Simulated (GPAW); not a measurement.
# Magnetic state of Co2 Ru5 Co2 0001 from several starts, part 2 of 2

Does Co2 Ru5 Co2 0001 prefer parallel or opposed moments, or none?

GPAW 26.7.0; PBE; plane waves with GPAW's PAW setups, scalar-relativistic.

So far. Step 2 (Order 1, typed as ferro ++++): After 46 cycles the largest moment stands at 1.84 μB.

**3. Run 2 (antiferro ++--)**

Another pattern of signs weighs the neighbour shells otherwise.

order2.py reads:

```python
import json
import numpy as np
from ase import Atoms
from ase.parallel import paropen, parprint
from gpaw import GPAW

atoms = Atoms(['Co', 'Co', 'Ru', 'Ru', 'Ru', 'Ru', 'Ru', 'Co', 'Co'],
    cell=[[2.706, 0.0, 0.0],
         [-1.353, 2.343465, 0.0],
         [0.0, 0.0, 27.9744]],
    scaled_positions=[[0.0, 0.0, 0.214482],
         [0.333333, 0.666667, 0.277054],
         [0.0, 0.0, 0.346672],
         [0.333333, 0.666667, 0.423336],
         [0.0, 0.0, 0.5],
         [0.333333, 0.666667, 0.576664],
         [0.0, 0.0, 0.653328],
         [0.333333, 0.666667, 0.722946],
         [0.0, 0.0, 0.785518]],
    pbc=True,
    magmoms=[1.8, 1.8, 0.0, 0.0, 0.0, 0.0, 0.0, -1.8, -1.8])
atoms.calc = GPAW(mode={'name': 'pw', 'ecut': 450},
    xc='PBE',
    kpts={'size': (20, 20, 1), 'gamma': True},
    occupations={'name': 'fermi-dirac', 'width': 0.05},
    convergence={'density': 1e-05, 'energy': 1e-05},
    maxiter=250,
    mixer={'name': 'pulay', 'beta': 0.03, 'nmaxold': 8, 'weight': 100},
    symmetry={'tolerance': 1e-4},
    txt='order2.txt')
e = atoms.get_potential_energy(force_consistent=True)
res = {'free_energy': e, 'energy_sigma0': atoms.get_potential_energy(), 'fermi_energy': atoms.calc.get_fermi_level()}
res['moments'] = atoms.get_magnetic_moments().tolist()
res['total'] = atoms.get_magnetic_moment()
parprint('site moments (muB):', np.round(res['moments'], 3))
parprint(f"total moment: {res['total']:.3f} muB")
parprint(f'free energy: {e:.6f} eV')
atoms.calc.write('order2.gpw')
with paropen('results.json', 'w') as f:
    json.dump(res, f)
```

Started as:

```
$ OMP_NUM_THREADS=1 mpirun -n 4 gpaw python order2.py > order2.log
```

Numbers of over 12 decimals in the logs are rounded to 6 here.

Output:

```text
site moments (muB): [ 1.844  1.48  -0.025 -0.045  0.     0.045  0.025 -1.48  -1.844]
total moment: 0.000 muB
free energy: -76.988914 eV

--- order2.txt ---
Input parameters:
  mode=PW(ecut=450),
  convergence={'density': 1e-05, 'energy': 1e-05},
  kpts=MonkhorstPack(size=(20, 20, 1), gamma=True),
  maxiter=250,
  mixer=Pulay(name='pulay', nmaxold=8, beta=0.03, weight=100, sigma=0.015, g_ss=None),
  occupations=Occupations(name='fermi-dirac', width=0.05),
  symmetry=Symmetry(tolerance=0.0001),
  xc=XC(name='PBE')

Diagonalizing LCAO Hamiltonian
Converting LCAO to pw mode

       Co

        Co

       Ru

        Ru

       Ru

        Ru

       Ru
        Co

       Co

Atoms  # Å, Bohr magnetons
|   | symbol |         x |        y |         z |    initial magnetic moments |
|---|--------|-----------|----------|-----------|-----------------------------|
| 0 |     Co |  0.000000 | 0.000000 |  6.000005 | ( 0.0000,  0.0000,  1.8000) |
| 1 |     Co | -0.000001 | 1.562311 |  7.750419 | ( 0.0000,  0.0000,  1.8000) |
| 2 |     Ru |  0.000000 | 0.000000 |  9.697941 | ( 0.0000,  0.0000,  0.0000) |
| 3 |     Ru | -0.000001 | 1.562311 | 11.842571 | ( 0.0000,  0.0000,  0.0000) |
| 4 |     Ru |  0.000000 | 0.000000 | 13.987200 | ( 0.0000,  0.0000,  0.0000) |
| 5 |     Ru | -0.000001 | 1.562311 | 16.131829 | ( 0.0000,  0.0000,  0.0000) |
| 6 |     Ru |  0.000000 | 0.000000 | 18.276459 | ( 0.0000,  0.0000,  0.0000) |
| 7 |     Co | -0.000001 | 1.562311 | 20.223981 | ( 0.0000,  0.0000, -1.8000) |
| 8 |     Co |  0.000000 | 0.000000 | 21.974395 | ( 0.0000,  0.0000, -1.8000) |

Unit cell  # Å
| periodic |         x |        y |         z |   lengths |     angles |
|----------|-----------|----------|-----------|-----------|------------|
|      yes |  2.706000 | 0.000000 |  0.000000 |  2.706000 |  90.000000 |
|      yes | -1.353000 | 2.343465 |  0.000000 |  2.706000 |  90.000000 |
|      yes |  0.000000 | 0.000000 | 27.974400 | 27.974400 | 119.999997 |

Number of symmetries: 6

BZ-sampling:
  Number of BZ points: 400
  Number of IBZ points: 44

  Monkhorst-Pack size: [20, 20, 1]
  Monkhorst-Pack shift: [0.025, 0.025, 0.0]

Plane wave coefficients: 3889
Cutoff: 450.000000 eV

Spin-components: 2 (collinear spins)
Bands:           74
Projectors:      54
Spin-degeneracy: 1
Datatype:        complex128

Parallelization:
  kpt:    4
  domain: 1
  band:   1

Density:
  Valence electrons: 116.0
  Components: 2
  Grid points: [ 14  14 140]
  Charge: 0.0  # |e|

Potential:
  Grid points: [ 14  14 140]

[... setups left out ...]
Reference energy: -767836.464537  # eV

eigensolver:
  PPCG
  Converge bands: occupied
  niter=2

density mixing:
  Pulay-Mixer
  Linear mixing parameters: 0.03
  Old densities: 8
  Fourier metric: weight=100, sigma=0.015

occupation numbers:
  Fermi-Dirac:
    width: 0.0500  # eV

poisson solver:
  ecut: 3600.000000  # eV

xc functional:
  name: PBE with 2 nearest neighbor stencil

convergence criteria:
- Maximum integral of absolute [dens]ity change: 1e-05 electrons / valence electron
- Maximum [total energy] change in last 3 cyles: 1e-05 eV / valence electron
- Maximum integral of absolute [eigenst]ate change: 4e-08 eV^2 / valence electron
maximum number of iterations: 250

SCF iterations
|iter     |      energy | eigst |  dens |  magmom |
|---------|-------------|-------|-------|---------|
|iter:   1|       0s |  -93.236343 | +0.32 |       |  +0.0000|
|iter:   2|      12s | -169.200646 | +0.25 | -0.67 |  -0.0000|
|iter:   3|      25s |  -81.840580 | -0.45 | -0.51 |  -0.0000|
|iter:   4|      37s |  -80.983182 | -1.48 | -1.04 |  -0.0000|
|iter:   5|      49s |  -79.710153 | -1.97 | -1.05 |  -0.0000|
|iter:   6|      61s |  -77.608077 | -1.06 | -1.12 |  +0.0000|
|iter:   7|      73s |  -77.268514 | -2.00 | -1.35 |  -0.0000|
|iter:   8|      85s |  -77.256805 | -2.63 | -1.42 |  +0.0000|
|iter:   9|      97s |  -76.971152 | -1.73 | -1.44 |  -0.0001|
|iter:  10|     110s |  -76.927595 | -2.94 | -1.55 |  +0.0005|
[... 40 iterations left out ...]
|iter:  51|     550s |  -76.952043c| -8.69c| -4.62 |  +0.0000|
|iter:  52|     556s |  -76.952043c| -8.74c| -4.64 |  +0.0000|
|iter:  53|     562s |  -76.952043c| -8.28c| -4.68 |  +0.0000|
|iter:  54|     568s |  -76.952043c| -8.67c| -4.76 |  +0.0000|
|iter:  55|     573s |  -76.952043c| -8.80c| -4.78 |  +0.0000|
|iter:  56|     579s |  -76.952043c| -8.75c| -4.84 |  +0.0000|
|iter:  57|     585s |  -76.952043c| -9.12c| -4.89 |  +0.0000|
|iter:  58|     591s |  -76.952043c| -9.46c| -4.92 |  +0.0000|
|iter:  59|     597s |  -76.952043c| -8.85c| -4.94 |  +0.0000|
|iter:  60|     602s |  -76.952043c| -9.30c| -5.03c|  +0.0000|

Converged in 60 steps
Energy contributions relative to reference atoms: (reference = -767836.464537)

Energy contributions:
  Kinetic:          20.801415
  Coulomb:         -33.545821
  Zero:              0.042285
  External:          0.000000
  Xc:              -64.213050
  Entropy:          -0.073743
  Spinorbit:         0.000000
  ----------------------------
  Free energy:     -76.988914
  Extrapolated:    -76.952043

dipole moment: (-31.901301, -31.192882, -0.000056)  # |e|*Ang

Total magnetic moment: (0.000000, 0.000000, 0.000001)

Local magnetic moments
|        x |        y |         z |
|----------|----------|-----------|
| 0.000000 | 0.000000 |  1.844316 |  # Co   0
| 0.000000 | 0.000000 |  1.479627 |  # Co   1
| 0.000000 | 0.000000 | -0.025150 |  # Ru   2
| 0.000000 | 0.000000 | -0.045072 |  # Ru   3
| 0.000000 | 0.000000 |  0.000000 |  # Ru   4
| 0.000000 | 0.000000 |  0.045072 |  # Ru   5
| 0.000000 | 0.000000 |  0.025150 |  # Ru   6
| 0.000000 | 0.000000 | -1.479625 |  # Co   7
| 0.000000 | 0.000000 | -1.844317 |  # Co   8

Fermi level: 6.165
Eigenvalues  # (at kpt = [-0.000, -0.000, 0.000])
| band index |      eig [eV] | occ [0-1] |      eig [eV] | occ [0-1] |
|------------|---------------|-----------|---------------|-----------|
|          0 |       -66.951 |     1.000 |       -66.951 |     1.000 |
|        ... |               |           |               |           |
|         54 |         5.183 |     1.000 |         5.183 |     1.000 |
|         55 |         5.183 |     1.000 |         5.183 |     1.000 |
|         56 |         5.252 |     1.000 |         5.252 |     1.000 |
|         57 |         5.416 |     1.000 |         5.416 |     1.000 |
|         58 |         5.416 |     1.000 |         5.416 |     1.000 |
|         59 |         5.880 |     0.997 |         5.880 |     0.997 |
|         60 |         5.880 |     0.997 |         5.880 |     0.997 |
|         61 |         5.909 |     0.994 |         5.909 |     0.994 |
|         62 |         6.202 |     0.323 |         6.202 |     0.323 |
|         63 |         6.336 |     0.032 |         6.336 |     0.032 |
|         64 |         6.336 |     0.032 |         6.336 |     0.032 |
|         65 |         6.808 |     0.000 |         6.808 |     0.000 |
|         66 |         6.808 |     0.000 |         6.808 |     0.000 |
|         67 |         7.034 |     0.000 |         7.034 |     0.000 |
|         68 |         7.034 |     0.000 |         7.034 |     0.000 |
|         69 |         7.231 |     0.000 |         7.231 |     0.000 |
|        ... |               |           |               |           |
|         73 |         7.327 |     0.000 |         7.327 |     0.000 |

No gap
No difference between direct/indirect transitions
```

Elapsed: 10 min, on 4 MPI ranks of Arm Neoverse V1, shared host; peak memory 1.4 GiB; 42 min of CPU time.

Spin moment in the augmentation sphere by atom:

```csv
atom,spin moment in the augmentation sphere (μB)
Co1,1.84
Co2,1.48
Ru3,-0.03
Ru4,-0.05
Ru5,0.00
Ru6,0.05
Ru7,0.03
Co8,-1.48
Co9,-1.84
```

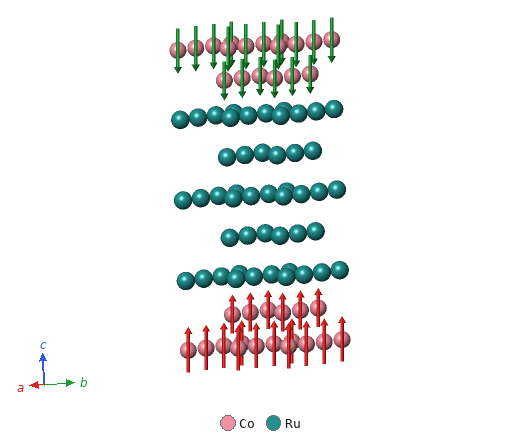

Spin moment in the augmentation sphere as arrows, the longest 1.84 μB. Up and down stand for the sign. Arrows give size and sign along the axis of quantisation, drawn up and down the page. The two directions have two colours. 3×2×1 cells are drawn. Some periodic images of atoms are drawn too.

This step gave:

```yaml
magnetization: 0 μB
final_state: antiferromagnetic
```

It lies 0.928 meV a seeded atom under the first start, and its largest moment is 1.84 μB against 1.84 μB.

**4. Start 3: no spin polarisation**

This run holds no moments, which gives a state to set the others against.

nospin.py is the script of step 3 with these lines changed:

```diff
@@ -19,4 +19,3 @@
          [0.0, 0.0, 0.785518]],
-    pbc=True,
-    magmoms=[1.8, 1.8, 0.0, 0.0, 0.0, 0.0, 0.0, -1.8, -1.8])
+    pbc=True)
 atoms.calc = GPAW(mode={'name': 'pw', 'ecut': 450},
@@ -29,11 +28,7 @@
     symmetry={'tolerance': 1e-4},
-    txt='order2.txt')
+    txt='nospin.txt')
 e = atoms.get_potential_energy(force_consistent=True)
 res = {'free_energy': e, 'energy_sigma0': atoms.get_potential_energy(), 'fermi_energy': atoms.calc.get_fermi_level()}
-res['moments'] = atoms.get_magnetic_moments().tolist()
-res['total'] = atoms.get_magnetic_moment()
-parprint('site moments (muB):', np.round(res['moments'], 3))
-parprint(f"total moment: {res['total']:.3f} muB")
 parprint(f'free energy: {e:.6f} eV')
-atoms.calc.write('order2.gpw')
+atoms.calc.write('nospin.gpw')
 with paropen('results.json', 'w') as f:
```

Started as:

```
$ OMP_NUM_THREADS=1 mpirun -n 4 gpaw python nospin.py > nospin.log
```

Output:

```text
free energy: -75.860334 eV

--- nospin.txt ---
Input parameters:
  mode=PW(ecut=450),
  convergence={'density': 1e-05, 'energy': 1e-05},
  kpts=MonkhorstPack(size=(20, 20, 1), gamma=True),
  maxiter=250,
  mixer=Pulay(name='pulay', nmaxold=8, beta=0.03, weight=100, sigma=0.015, g_ss=None),
  occupations=Occupations(name='fermi-dirac', width=0.05),
  symmetry=Symmetry(tolerance=0.0001),
  xc=XC(name='PBE')

[...]
|        ... |               |           |
|         54 |         5.001 |     2.000 |
|         55 |         5.102 |     2.000 |
|         56 |         5.102 |     2.000 |
|         57 |         5.110 |     2.000 |
[...]
|         67 |         6.593 |     0.000 |
|         68 |         6.593 |     0.000 |
|         69 |         6.949 |     0.000 |
|        ... |               |           |
|         73 |         7.278 |     0.000 |

No gap
No difference between direct/indirect transitions

[key lines of the parts left out:]
Free energy:     -75.860334
Converged in 39 steps
dipole moment: (-31.882774, -31.204836, -0.000056)  # |e|*Ang
Fermi level: 5.943
```

Elapsed: 3.7 min, on 4 MPI ranks; peak memory 1.1 GiB; 15 min of CPU time.

Read from the output:

| Property | Result |
| --- | --- |
| final state | non-magnetic (no spin polarisation) |

It lies 281 meV a seeded atom over the first start.

**5. Energies of the orders**

These are free energies at a smearing of 0.05 eV, so its entropy term is in the differences. They are divided by the number of seeded atoms, so that cells of unlike size compare.

Orders:

```csv
start,final state,typed order kept,energy over the lowest (meV a seeded atom),largest site moment (μB),net moment (μB a primitive cell),mesh matched,CPU time (s)
ferro ++++,ferromagnetic,yes,0.9279,1.838,6.363,yes,2052
antiferro ++--,antiferromagnetic,yes,0,1.844,0,yes,2501
no spin polarisation,non-magnetic,-,282.1,0,0,yes,878.4
```

**6. What came out**

```
lowest state found                 : antiferromagnetic (typed antiferro ++--)
largest site moment                : 1.84 μB
next state                         : ferromagnetic, 0.928 meV a seeded atom higher
energy gained by spin polarisation : 282 meV a seeded atom
```

**Reading.** The lowest state found is antiferromagnetic, reached from the start antiferro ++--, with moments up to 1.84 μB. The two lowest states lie so close that the mesh, the functional or spin–orbit coupling could swap them. Only 3 starts are shown; other collinear patterns, canted and longer-period orders are not.

[Logs and program files are shortened in this print: banners, set-up blocks, solver, clock and traceback lines can be left out without a mark of their own.]

[Logs are printed without paths, hosts, clocks, repeated set-up lines and the standing remarks that a program may print on its own settings, such as how far it seeks lower states.]

[Hosts, paths, dates, database ids (printed as entryN), source tags and the programs' standing remarks are cut or masked in the printed files.]

[Where a cell is said to come from a database of computed structures, the database is the Materials Project.]
